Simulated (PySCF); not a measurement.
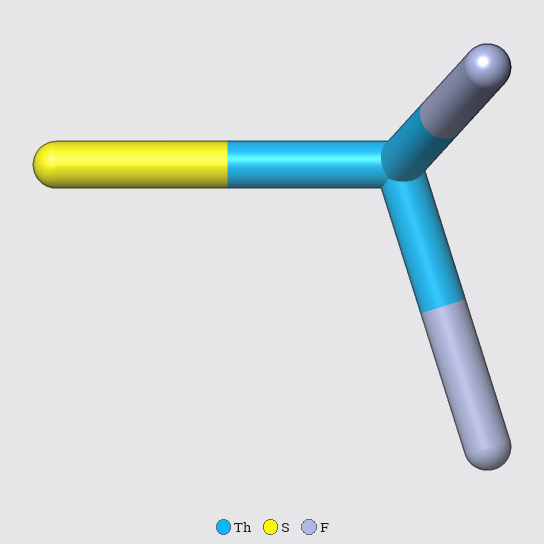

The species is neutral and a spin singlet. Computed geometry: PBE/RSC97/def2-SVP with core potentials optimisation. Properties computed with RKS-based PBE, Th Stuttgart RSC 1997 with ECP60, S def2-SVP, F def2-SVP; scalar-relativistic core potentials; density fitting (PySCF 2.14.0).

Computed properties:

The species is ThSF₂.
- dipole moment: 6.58 D
- HOMO energy (Kohn–Sham orbital): −5.61 eV
- LUMO energy (Kohn–Sham orbital): −3.30 eV
- HOMO–LUMO gap: 2.31 eV
- mean static polarisability: 68.1 bohr³

The search tried a few shapes and spins; others may lie lower.

The PySCF run behind this (4 atoms in its input) needed 2.1 min of wall time on 2 threads of Arm Neoverse V2. The host was shared with other jobs.
